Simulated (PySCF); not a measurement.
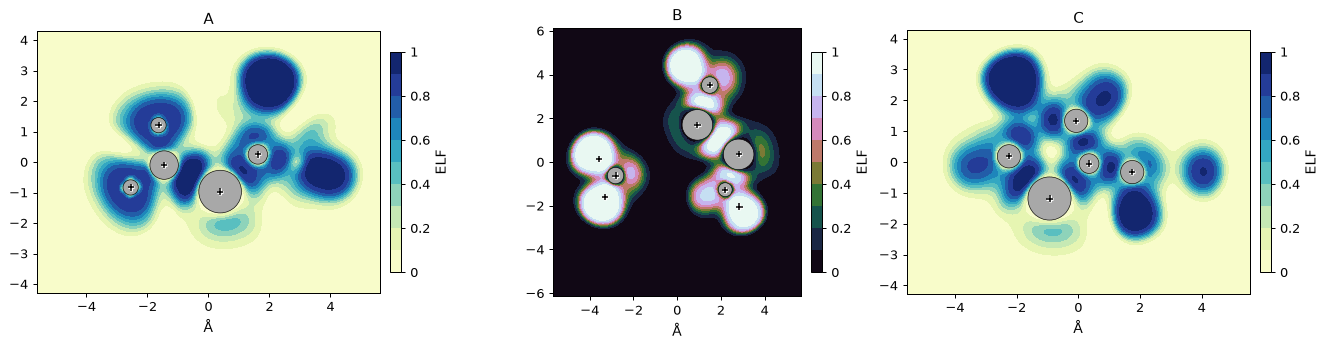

The electron localisation function of 3 systems, each on a plane through atoms (crosses mark nuclei in the plane; grey discs cover the cores).

Level of theory: PBE0/pcSseg-1, SCF density, gas phase, non-relativistic (PySCF).

System 1: C₂H₁₅NOSi₄, the plane of atoms Si4, Si7 and N8. Geometry: GFN2-xTB.

```xyz
23

C     3.1634    0.7713    0.5785
Si    2.3468   -0.8585    1.1082
Si    0.7783   -1.5197   -0.4667
Si   -0.9211    0.0221   -0.8855
C    -1.8133   -0.3170   -2.5477
O     0.0158    1.3660   -1.0818
Si   -2.5326    0.3766    0.7438
N    -1.6448    0.8580    2.1452
H     3.7808    0.6306   -0.3042
H     3.7956    1.1849    1.3588
H     2.4094    1.5132    0.3332
H     1.7157   -0.6214    2.4239
H     3.4280   -1.8171    1.3920
H     1.4611   -1.9553   -1.7018
H     0.1491   -2.7731    0.0029
H    -1.1008   -0.3820   -3.3660
H    -2.5294    0.4621   -2.8021
H    -2.3553   -1.2568   -2.5142
H    -0.3507    2.2157   -1.3101
H    -3.3757   -0.8193    0.9551
H    -3.4820    1.4907    0.5766
H    -0.7958    0.3714    2.3834
H    -2.1471    1.0846    2.9884
```

System 2: C₂H₈BF₂NSi (SMILES CN(C)[SiH2]B(F)F), the plane of atoms N2, Si4 and B5. Geometry: PBE0-D3(BJ)/def2-SVP.

```tsv
atom	x (Å)	y (Å)	z (Å)
C	-0.7934	0.8400	1.0068
N	-0.4691	-0.2668	0.1405
C	-1.5392	-1.2186	-0.0172
Si	0.8121	-0.1559	-1.0251
B	2.4461	0.7112	-0.1850
F	3.5503	0.8980	-0.8841
F	2.4837	1.1271	1.0686
H	-1.6367	1.4520	0.6267
H	0.0722	1.5048	1.1372
H	-1.0786	0.4785	2.0123
H	-1.2096	-2.0788	-0.6196
H	-1.8629	-1.6065	0.9664
H	-2.4348	-0.7865	-0.5097
H	1.1498	-1.5427	-1.4757
H	0.4983	0.6216	-2.2787
```

System 3: C₆H₁₅NSi, the plane of atoms N4, Si8 and C7. Geometry: GFN2-xTB.

| atom | x (Å) | y (Å) | z (Å) |
| --- | --- | --- | --- |
| C | -2.3051 | 0.4880 | -1.1891 |
| C | -2.2964 | -0.0246 | 0.2442 |
| C | -1.1614 | -1.0304 | 0.4816 |
| N | 0.1469 | -0.4830 | 0.2522 |
| C | 0.7058 | 0.3668 | 1.2845 |
| C | 1.9008 | 1.0958 | 0.6767 |
| C | 2.6448 | 0.1076 | -0.2185 |
| Si | 1.2445 | -0.9178 | -0.9869 |
| H | -1.3646 | 0.9839 | -1.4141 |
| H | -3.1172 | 1.1962 | -1.3384 |
| H | -2.4309 | -0.3365 | -1.8877 |
| H | -3.2444 | -0.5171 | 0.4702 |
| H | -2.1886 | 0.8168 | 0.9314 |
| H | -1.2296 | -1.4120 | 1.5103 |
| H | -1.2928 | -1.8738 | -0.2003 |
| H | -0.0448 | 1.0804 | 1.6395 |
| H | 1.0229 | -0.2401 | 2.1467 |
| H | 2.5399 | 1.5120 | 1.4578 |
| H | 1.5309 | 1.9203 | 0.0638 |
| H | 3.2734 | 0.6269 | -0.9371 |
| H | 3.2986 | -0.5240 | 0.3824 |
| H | 0.8147 | -0.4539 | -2.3138 |
| H | 1.5477 | -2.3547 | -1.0452 |

### Which map belongs to which system?

Panel A is system 2, C₂H₈BF₂NSi: the plane holds N, Si, B and F. B–F (1.32 Å): the ELF peaks at about 0.85 between the atoms, as expected for a shared but strongly polarised pair. Panel B is system 1, C₂H₁₅NOSi₄: the plane holds C, Si, N and H. Si–N (1.73 Å): the ELF peaks at about 0.90 between the atoms; a shared but strongly polarised pair. Panel C is system 3, C₆H₁₅NSi: the plane holds C, N and Si. C–N (1.44 Å): the ELF peaks at about 0.95 between the atoms (localised, covalent bonding).

Timing: 3 timed runs behind this (PBE0/pcSseg-1 NMR shielding; inputs of 15 to 23 atoms) needed 45 s to 2.2 min of wall time each, on one thread of Arm Neoverse N1. The hosts were shared with other jobs, which can slow a run.
